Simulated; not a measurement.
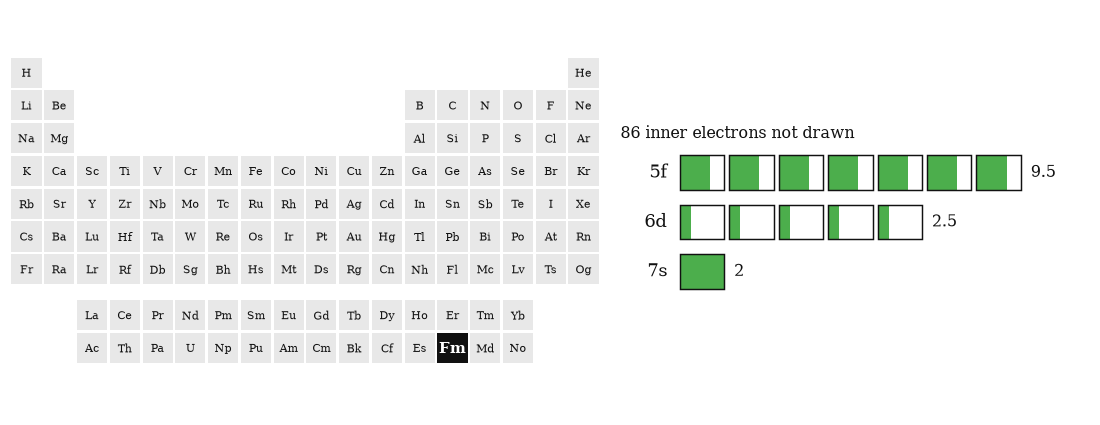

Left, the place of fermium in the periodic table; right, the outer shells as the input fills them: a box for each of the 2l + 1 orbitals, shaded by the share of the shell that is filled, with the electron count at the right.

Atomic calculation for Fm

Atomic fermium (Fm) in the configuration [Rn] 5f9.5 6d2.5 7s2. Computed at this level: scalar-relativistic Kohn-Sham, r2SCAN, spin-unpolarised, spherical densities, finite nucleus (the in-house radial solver).

## The program's output
```
1s      1   2.0000       -5245.05779148
2s      1   2.0000       -1015.42088364
2p      1   6.0000        -816.21715283
3s      1   2.0000        -264.05331657
3p      1   6.0000        -209.64418239
3d      1  10.0000        -168.26803026
4s      1   2.0000         -71.13563224
4p      1   6.0000         -53.37769646
4d      1  10.0000         -37.53065316
4f      1  14.0000         -21.53268331
5s      1   2.0000         -16.77825616
5p      1   6.0000         -11.10505507
5d      1  10.0000          -5.64431682
5f      1   9.5000          -0.61535433
6s      1   2.0000          -2.61279034
6p      1   6.0000          -1.22272947
6d      1   2.5000          -0.10769414
7s      1   2.0000          -0.20839444
Etot -34696.02004031967
Ekin 42396.327070139654
Encl -89257.3136177765
Eh 12714.556708867056
Exc -549.5902015498873
err 6.357034437609261e-06
it 11
```

## Orbitals

```
orbital  occupation  energy (eV)  ⟨r⟩ (bohr)  outer maximum (bohr)
     1s           2    −142725.3     0.01200               0.00692
     2s           2     −27631.0     0.05031                0.0422
     2p           6     −22210.4     0.04811                0.0371
     3s           2      −7185.3      0.1301                 0.120
     3p           6      −5704.7      0.1363                 0.125
     3d          10      −4578.8      0.1247                 0.103
     4s           2      −1935.7      0.2793                 0.267
     4p           6      −1452.5      0.3043                 0.289
     4d          10      −1021.3      0.3147                 0.292
     4f          14     −585.934      0.3047                 0.250
     5s           2     −456.560      0.5682                 0.544
     5p           6     −302.184      0.6428                 0.608
     5d          10     −153.590      0.7390                 0.676
     6s           2      −71.098       1.228                  1.13
     6p           6      −33.272       1.532                  1.36
     5f         9.5      −16.745       1.025                 0.809
     7s           2       −5.671       3.431                  2.92
     6d         2.5       −2.931       2.689                  1.96
```

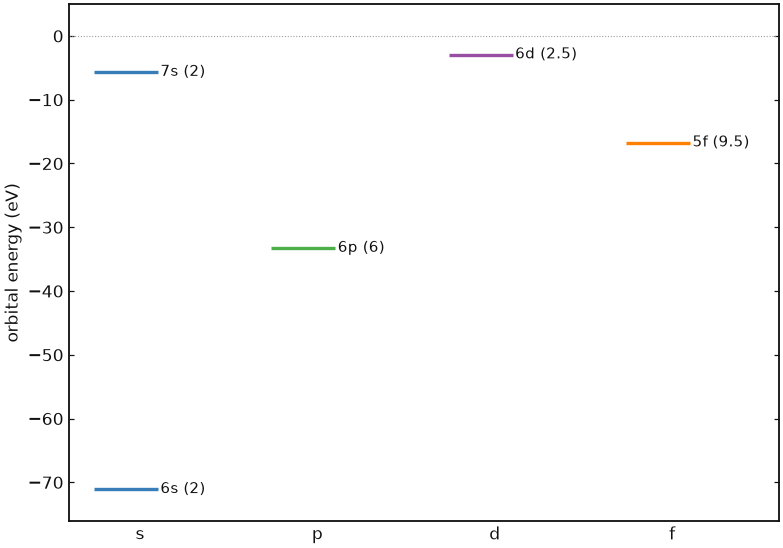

The outer levels are drawn by angular momentum (occupations in brackets). The highest occupied level is 6d at −2.93 eV. The highest 3 occupied levels, from the top down, are 6d (−2.93 eV), 7s (−5.67 eV), 5f (−16.7 eV). The open 5f shell lies under a filled one.

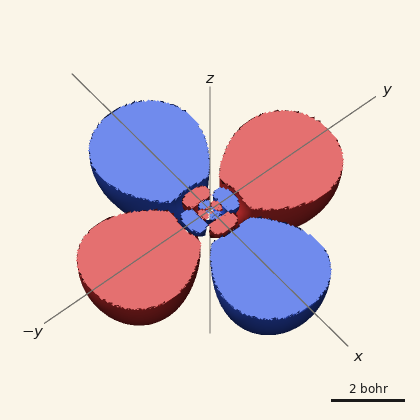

One occupied orbital is shown. The surface of constant |ψ| that holds about 80 % of the electron is drawn, blue where ψ is positive and red where it is negative, with the half in front of the xy plane cut away and the cut face painted. The radial function comes from the spherical calculation and is multiplied by a real spherical harmonic; the overall sign is chosen so that the largest lobe of P(r) is positive; at the scalar-relativistic level it is the large component. It is 6d(x²−y²). It has two nodal planes at 45° to x and y and 3 radial nodes, at r = 0.138, 0.361 and 0.895 bohr; only the outer 2 can be made out at this scale. The outermost maximum of P² lies at 1.96 bohr, ⟨r⟩ = 2.69 bohr, 90 % of the charge lies within 4.30 bohr, and the eigenvalue is −2.93 eV, with 2.5 electrons in the shell.

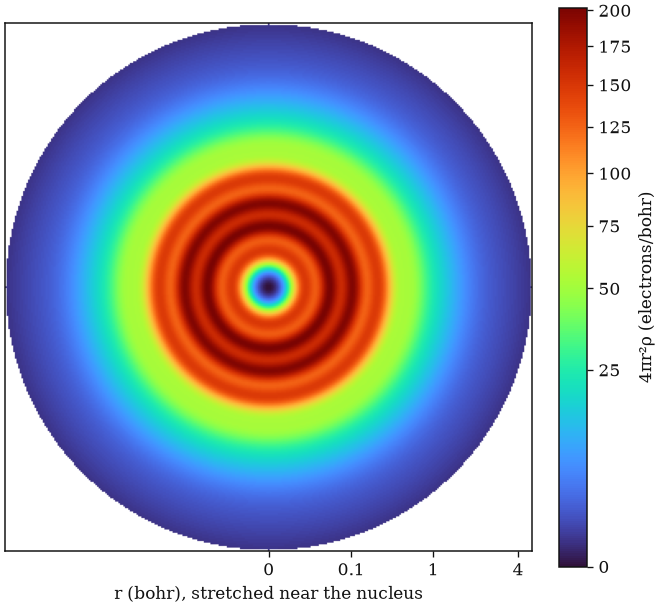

The radial density 4πr²ρ as a disc about the nucleus, with the radius drawn as r to the power 0.3. There are 4 maxima, at r = 0.00718, 0.0373, 0.106 and 0.257 bohr, parted by minima at 0.0150, 0.0659 and 0.183 bohr, inside which lie 1.8, 10.7 and 30.1 electrons. The configuration has 7 principal shells, so not every shell has a maximum of its own.

## Input file
```
Z 100
configuration [Rn] 5f9.5 6d2.5 7s2
relativity scalar-relativistic
functional r2scan,r2scan
spin unpolarised
nucleus finite rms 5.8852 fm
c 137.035999084
```

Energies in input and log are in hartree, lengths in bohr (the nuclear radius in fm).

## Results in brief

| quantity | value |
| --- | --- |
| outcome | converged |
| total energy | −34696.0200 hartree |
| kinetic energy | 42396.3271 hartree |
| electron–nucleus energy | −89257.3136 hartree |
| Hartree energy | 12714.5567 hartree |
| exchange–correlation energy | −549.590202 hartree |
| radius at density 0.001 e/bohr³ | 5.07 bohr |
| SCF iterations | 11 |
| hardware | 1 CPU thread, shared host |

Run time: the run behind this took 0.13 s (wall time) on one thread (processor not recorded).
